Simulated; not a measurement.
**Geometry relaxation, with input and output: SiNH₂Cl₂F**

The run: geometry relaxation of SiNH₂Cl₂F. Method and program: RKS B3LYP-D4/def2-SVP.

The input holds or restrains some coordinates. Figures and captions count atoms from 1; the log counts them from 0 in places.

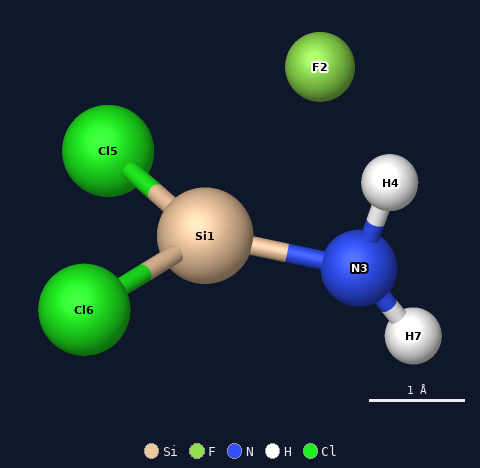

The starting structure (ball-and-stick view, seen at a tilt; atoms are numbered from 1 in the order of the input). Bond lengths as drawn: Cl–Si 2.03 Å, H–N 1.01 to 1.10 Å and N–Si 1.65 Å.

## Key numbers

```tsv
quantity	value
outcome	converged under the restraints of the input
total energy	−37151.9533 eV
mean-field energy	−37151.6078 eV
largest force (length of the vector) at the end, held atoms and coordinates included	2.956 eV/Å
hardware	1 thread of Arm Neoverse V1, 24 GiB of memory available, shared host
wall time	40 s
peak memory	0.17 GiB
```

## The input
```yaml
crystal:
  periodic: [false, false, false]
  atoms:
    - { symbol: Si, position_ang: [-0.37502, -0.2294, -0.541215] }
    - { symbol: F, position_ang: [-0.777025, 0.248153, 1.810343] }
    - { symbol: "N", position_ang: [1.041899, 0.274205, 0.149085] }
    - { symbol: H, position_ang: [0.630563, 0.433525, 1.154271] }
    - { symbol: Cl, position_ang: [-1.62703, 0.983629, -1.585405] }
    - { symbol: Cl, position_ang: [-0.866279, -2.18278, -0.803524] }
    - { symbol: H, position_ang: [1.972988, 0.472768, -0.183657] }
basis:
  gaussian: { orbitals: def2-SVP }
hamiltonian:
  xc: { name: B3LYP }
  dispersion: d4
output:
  forces: true
relax:
  f_tol: 0.02
  max_steps: 50
  escape_saddle: false
  constraints: [{ distance: [1, 3] }, { distance: [0, 1] }]
scf:
  lower_state_search: "off"
```

Launched with:
```bash
dft run input.yaml --threads 1 --pin off --max-ram 2560MiB --backend cpu --events-out ev --progress --plain --runs-dir out
```

## Log
```
The last accepted step is kept in [file] (removed where the run ends without a failure and the disk answers)
Engine: dft, aarch64-unknown-linux-gnu
Functional definition: B3LYP
  parameter a0 = 0.2
  parameter ax = 0.72
  parameter ac = 0.81
  exchange = (1 - a0 - ax)*slater_x + ax*b88_x + a0*exact_x
  correlation = (1 - ac)*vwn_rpa_c + ac*lyp_c
these checks for a lower state are left out or cut short: stability, starts, cluster_reference, orbital_swaps, neighbouring_geometries, increment
925 factors; integrals over basis functions are off by at most 4.2e-4 eV
mean field evaluation 1: about -37142.8225 eV, gradient 6.7e1 eV
mean field evaluation 2: about -37010.3692 eV, gradient 2.2e2 eV
mean field evaluation 4: about -37151.2818 eV, gradient 1.0e1 eV
mean field evaluation 8: about -37151.5552 eV, gradient 5.2e-1 eV
mean field evaluation 16: about -37151.5559 eV, gradient 3.3e-5 eV
mean field -37151.55585323 eV, -1365.2944953773 hartree, gradient 3.0e-6 eV, S^2 0.000000; 0 other end points of the search recorded, 0 dependent functions left out
the calculation of the forces begins
reference -37151.55607506 eV, -1365.2945035294 hartree; 33, 33 occupied and 59, 59 virtual orbitals, 925 factors
relax step   1: F+E_penalty+E_count = -37151.90128263 eV  Δ(F+E_penalty+E_count) = +0.000e0 eV  max|allowed force component| = 3.445e-1 eV/Å  Δτ_max = 0.0000 Å  (16 SCF iters, accepted)
  distance F 1 - H 3 held at 1.564000 Å   reaction = -5.0239e-1 eV/Å
  distance Si 0 - F 1 held at 2.433000 Å   reaction = +3.2416e0 eV/Å
these checks for a lower state are left out or cut short: stability, starts, cluster_reference, orbital_swaps, neighbouring_geometries, increment
925 factors; integrals over basis functions are off by at most 4.2e-4 eV
mean field -37151.57826703 eV, -1365.2953190692 hartree, gradient 1.5e-6 eV, S^2 0.000000; 0 other end points of the search recorded, 0 dependent functions left out
[... from here on the field's lines of each further geometry are left out, up to the last ...]
relax step   2: F+E_penalty+E_count = -37151.92260849 eV  Δ(F+E_penalty+E_count) = -2.133e-2 eV  max|allowed force component| = 3.348e-1 eV/Å  Δτ_max = 0.0855 Å  (20 SCF iters, accepted)
relax step   3: F+E_penalty+E_count = -37151.92915955 eV  Δ(F+E_penalty+E_count) = -6.551e-3 eV  max|allowed force component| = 1.547e-1 eV/Å  Δτ_max = 0.0247 Å  (21 SCF iters, accepted)
relax step   4: F+E_penalty+E_count = -37151.92989239 eV  Δ(F+E_penalty+E_count) = -7.328e-4 eV  max|allowed force component| = 6.028e-2 eV/Å  Δτ_max = 0.0085 Å  (16 SCF iters, accepted)
relax step   5: F+E_penalty+E_count = -37151.93062417 eV  Δ(F+E_penalty+E_count) = -7.318e-4 eV  max|allowed force component| = 8.740e-2 eV/Å  Δτ_max = 0.0181 Å  (22 SCF iters, accepted)
relax step   6: F+E_penalty+E_count = -37151.93565803 eV  Δ(F+E_penalty+E_count) = -5.034e-3 eV  max|allowed force component| = 3.069e-1 eV/Å  Δτ_max = 0.1157 Å  (21 SCF iters, accepted)
relax step   7: F+E_penalty+E_count = -37151.94848528 eV  Δ(F+E_penalty+E_count) = -1.283e-2 eV  max|allowed force component| = 8.276e-2 eV/Å  Δτ_max = 0.1450 Å  (21 SCF iters, accepted)
relax step   8: F+E_penalty+E_count = -37151.94980625 eV  Δ(F+E_penalty+E_count) = -1.321e-3 eV  max|allowed force component| = 8.869e-2 eV/Å  Δτ_max = 0.0176 Å  (22 SCF iters, accepted)
relax step   9: F+E_penalty+E_count = -37151.95234257 eV  Δ(F+E_penalty+E_count) = -2.536e-3 eV  max|allowed force component| = 9.470e-2 eV/Å  Δτ_max = 0.0557 Å  (21 SCF iters, accepted)
the calculation of the forces begins
reference -37151.60743106 eV, -1365.2963908274 hartree; 33, 33 occupied and 59, 59 virtual orbitals, 925 factors
relax step  10: F+E_penalty+E_count = -37151.95263690 eV  Δ(F+E_penalty+E_count) = -2.943e-4 eV  max|allowed force component| = 9.705e-2 eV/Å  Δτ_max = 0.0458 Å  (21 SCF iters, accepted)
  distance F 1 - H 3 held at 1.564000 Å   reaction = -4.6771e-1 eV/Å
  distance Si 0 - F 1 held at 2.433000 Å   reaction = +2.9426e0 eV/Å
these checks for a lower state are left out or cut short: stability, starts, cluster_reference, orbital_swaps, neighbouring_geometries, increment
925 factors; integrals over basis functions are off by at most 4.1e-4 eV
mean field -37151.60760172 eV, -1365.2963970991 hartree, gradient 1.6e-6 eV, S^2 0.000000; 0 other end points of the search recorded, 0 dependent functions left out
the calculation of the forces begins
reference -37151.60782029 eV, -1365.2964051315 hartree; 33, 33 occupied and 59, 59 virtual orbitals, 925 factors
relax step  11: F+E_penalty+E_count = -37151.95306997 eV  Δ(F+E_penalty+E_count) = -4.331e-4 eV  max|allowed force component| = 1.842e-2 eV/Å  Δτ_max = 0.0087 Å  (15 SCF iters, accepted)
  distance F 1 - H 3 held at 1.564000 Å   reaction = -4.7866e-1 eV/Å
  distance Si 0 - F 1 held at 2.433000 Å   reaction = +2.9497e0 eV/Å
```

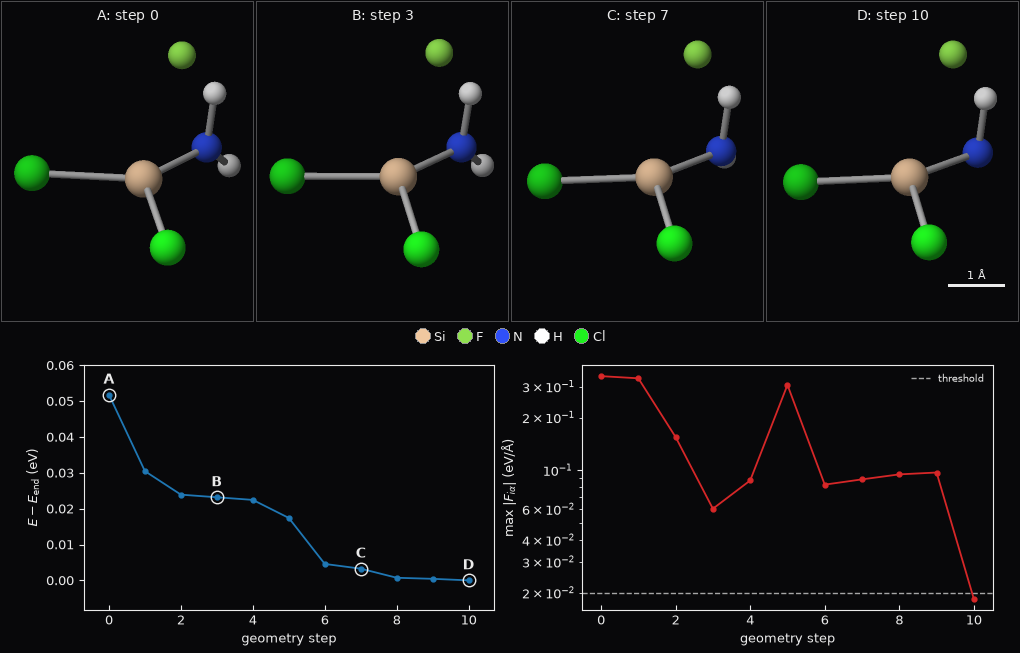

Frames of the restrained relaxation (ball-and-stick view, seen at a tilt) above the curves, on which the letters mark them (the first geometry is step 0 here and step 1 in the log).

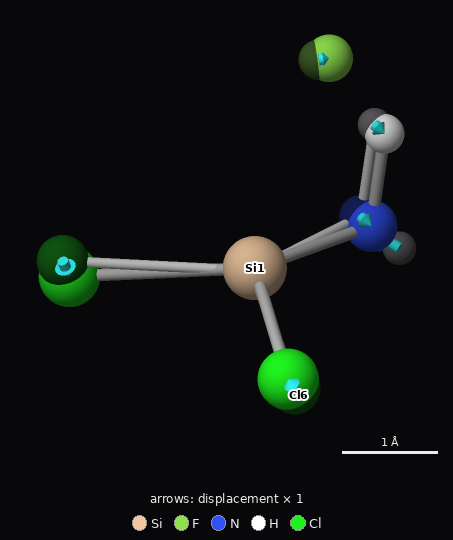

Start (faint) and end (solid) with the displacements as teal arrows, at true length (ball-and-stick view, seen at a tilt). The two geometries are laid on each other by the best rigid fit. The largest move after the best rigid fit is that of H7, 0.41 Å. By element the largest moves are H 0.41 Å, Cl 0.26 Å, N 0.16 Å, F 0.11 Å, Si 0.06 Å. Among the contacts that change: Si1–Cl6 2.031 → 2.018 Å, Si1–N3 1.655 → 1.665 Å, N3–H4 1.098 → 1.090 Å, N3–H7 1.008 → 1.016 Å. Among the angles that change: H4–N3–H7 128.3° → 117.8°, Si1–N3–H7 135.5° → 125.2°, Si1–N3–H4 96.0° → 93.3°. Over 10 geometry steps the energy falls by 0.052 eV. The largest force component goes from 0.34 to 0.018 eV/Å. (Atoms are counted from 1 in the order of the input.)

```
Total energy: -37151.95328854 eV, -1365.3091008555 hartree
Atom 0 at    -0.398007    -0.249630    -0.494108 Å, force    -0.355619     0.565577     2.879194 eV/Å
Atom 1 at    -0.698119     0.211342     1.875898 Å, force    -0.064019    -0.583188    -2.645935 eV/Å
Atom 2 at     1.090871     0.119750     0.153815 Å, force     0.011547     0.018419     0.016716 eV/Å
Atom 3 at     0.685213     0.292230     1.150675 Å, force     0.412174     0.009249    -0.231044 eV/Å
Atom 4 at    -1.420712     0.981004    -1.739454 Å, force    -0.001934     0.005569    -0.003232 eV/Å
Atom 5 at    -0.996647    -2.162575    -0.726970 Å, force    -0.001789    -0.009274     0.000750 eV/Å
Atom 6 at     1.737497     0.807980    -0.219958 Å, force    -0.000360    -0.006352    -0.016450 eV/Å
Dipole moment:     0.257739     0.053316    -0.911457 e Å
Checks for a lower state left out: stability, starts, cluster_reference, orbital_swaps, neighbouring_geometries, increment
```

## Trajectory as extended XYZ (Å, eV, eV/Å), 11 frames, from step=1 to step=11
```
7
Properties=species:S:1:pos:R:3:forces:R:3 step=1 energy=-37151.90128
Si   -0.3750   -0.2294   -0.5412   -0.6879   0.6439   3.3167
F    -0.7770    0.2482    1.8103    0.2520  -0.5977  -2.7023
N     1.0419    0.2742    0.1491   -0.3445  -0.0858   0.0387
H     0.6306    0.4335    1.1543    0.4175  -0.0239  -0.4778
Cl   -1.6270    0.9836   -1.5854    0.1612  -0.1554  -0.0716
Cl   -0.8663   -2.1828   -0.8035    0.0837   0.1636  -0.1436
H     1.9730    0.4728   -0.1837    0.1179   0.0552   0.0399
7
Properties=species:S:1:pos:R:3:forces:R:3 step=2 energy=-37151.92261
Si   -0.4212   -0.2257   -0.4788   -0.2255   0.6429   2.7968
F    -0.7373    0.2754    1.8809   -0.0263  -0.6941  -2.7802
N     1.0227    0.2679    0.1568   -0.3348  -0.0426   0.2317
H     0.6458    0.4346    1.1684    0.5920   0.0329  -0.4725
Cl   -1.5977    0.9441   -1.6474   -0.0049   0.0386   0.0758
Cl   -0.8566   -2.1661   -0.8753   -0.0028  -0.0047   0.0940
H     1.9446    0.4699   -0.2048    0.0024   0.0271   0.0545
7
Properties=species:S:1:pos:R:3:forces:R:3 step=3 energy=-37151.92916
Si   -0.4101   -0.2274   -0.4970   -0.3705   0.6339   2.9639
F    -0.7450    0.2668    1.8616   -0.0026  -0.6716  -2.7447
N     1.0247    0.2662    0.1557   -0.1547  -0.0511   0.0042
H     0.6422    0.4321    1.1584    0.5016   0.0474  -0.2985
Cl   -1.6017    0.9585   -1.6313    0.0168  -0.0108   0.0131
Cl   -0.8587   -2.1720   -0.8514    0.0042   0.0245   0.0132
H     1.9486    0.4760   -0.1962    0.0051   0.0277   0.0487
7
Properties=species:S:1:pos:R:3:forces:R:3 step=4 energy=-37151.92989
Si   -0.4095   -0.2283   -0.4988   -0.3978   0.6335   2.9833
F    -0.7436    0.2657    1.8599   -0.0217  -0.6739  -2.7305
N     1.0239    0.2626    0.1560   -0.0554  -0.0482  -0.0603
H     0.6434    0.4285    1.1558    0.4684   0.0609  -0.2248
Cl   -1.5985    0.9597   -1.6315    0.0048  -0.0019  -0.0068
Cl   -0.8613   -2.1719   -0.8472   -0.0014   0.0042   0.0020
H     1.9457    0.4837   -0.1943    0.0032   0.0254   0.0370
7
Properties=species:S:1:pos:R:3:forces:R:3 step=5 energy=-37151.93062
Si   -0.4097   -0.2299   -0.4992   -0.4316   0.6190   2.9764
F    -0.7403    0.2629    1.8604   -0.0473  -0.6708  -2.7181
N     1.0242    0.2531    0.1566    0.0673  -0.0264  -0.0874
H     0.6454    0.4243    1.1534    0.4369   0.0605  -0.1710
Cl   -1.5911    0.9609   -1.6359   -0.0034   0.0042  -0.0164
Cl   -0.8681   -2.1720   -0.8420   -0.0067  -0.0066  -0.0017
H     1.9397    0.5008   -0.1933   -0.0152   0.0200   0.0183
7
Properties=species:S:1:pos:R:3:forces:R:3 step=6 energy=-37151.93566
Si   -0.4065   -0.2267   -0.4998   -0.5053   0.5383   2.9078
F    -0.7283    0.2414    1.8659   -0.0416  -0.6306  -2.7150
N     1.0433    0.2051    0.1577   -0.1979  -0.1569   0.1481
H     0.6588    0.3738    1.1557    0.4200   0.0695  -0.1949
Cl   -1.5482    0.9645   -1.6798    0.0387   0.0081   0.0120
Cl   -0.9092   -2.1629   -0.7977   -0.0209  -0.0197  -0.0052
H     1.8902    0.6049   -0.2022    0.3069   0.1912  -0.1529
7
Properties=species:S:1:pos:R:3:forces:R:3 step=7 energy=-37151.94849
Si   -0.4020   -0.2376   -0.4970   -0.4600   0.5130   2.8844
F    -0.7113    0.2069    1.8750   -0.0483  -0.5762  -2.6832
N     1.0660    0.1641    0.1582    0.0592  -0.0635  -0.0013
H     0.6732    0.3271    1.1575    0.4122   0.0584  -0.2090
Cl   -1.4724    0.9729   -1.7250    0.0307  -0.0085   0.0187
Cl   -0.9703   -2.1621   -0.7488    0.0148   0.0329  -0.0002
H     1.8169    0.7287   -0.2201   -0.0085   0.0438  -0.0094
7
Properties=species:S:1:pos:R:3:forces:R:3 step=8 energy=-37151.94981
Si   -0.4017   -0.2414   -0.4964   -0.4182   0.5261   2.9011
F    -0.7096    0.2084    1.8748   -0.0534  -0.5817  -2.6783
N     1.0696    0.1564    0.1571    0.0122  -0.0887   0.0319
H     0.6740    0.3243    1.1549    0.4143   0.0445  -0.2087
Cl   -1.4622    0.9755   -1.7238    0.0036   0.0041  -0.0064
Cl   -0.9743   -2.1640   -0.7463    0.0107   0.0267  -0.0001
H     1.8043    0.7410   -0.2203    0.0307   0.0690  -0.0395
7
Properties=species:S:1:pos:R:3:forces:R:3 step=9 energy=-37151.95234
Si   -0.3987   -0.2474   -0.4953   -0.3851   0.5505   2.9145
F    -0.7037    0.2115    1.8745   -0.0649  -0.5892  -2.6500
N     1.0818    0.1346    0.1583   -0.0317  -0.0947   0.0013
H     0.6814    0.3079    1.1545    0.3990   0.0319  -0.2161
Cl   -1.4373    0.9799   -1.7307    0.0019   0.0021  -0.0096
Cl   -0.9864   -2.1646   -0.7374    0.0066   0.0149   0.0000
H     1.7630    0.7782   -0.2241    0.0742   0.0844  -0.0401
7
Properties=species:S:1:pos:R:3:forces:R:3 step=10 energy=-37151.95264
Si   -0.3962   -0.2501   -0.4927   -0.3854   0.5500   2.8482
F    -0.7001    0.2094    1.8771   -0.0452  -0.5782  -2.6652
N     1.0942    0.1166    0.1549    0.0678   0.0971  -0.0825
H     0.6811    0.2898    1.1479    0.4465   0.0373  -0.1709
Cl   -1.4154    0.9842   -1.7386    0.0045  -0.0097   0.0070
Cl   -0.9969   -2.1629   -0.7231   -0.0032  -0.0005  -0.0040
H     1.7334    0.8131   -0.2256   -0.0851  -0.0960   0.0673
7
Properties=species:S:1:pos:R:3:forces:R:3 step=11 energy=-37151.95307
Si   -0.3980   -0.2496   -0.4941   -0.3556   0.5656   2.8792
F    -0.6981    0.2113    1.8759   -0.0640  -0.5832  -2.6459
N     1.0909    0.1197    0.1538    0.0115   0.0184   0.0167
H     0.6852    0.2922    1.1507    0.4122   0.0092  -0.2310
Cl   -1.4207    0.9810   -1.7395   -0.0019   0.0056  -0.0032
Cl   -0.9966   -2.1626   -0.7270   -0.0018  -0.0093   0.0008
H     1.7375    0.8080   -0.2200   -0.0004  -0.0064  -0.0164
```
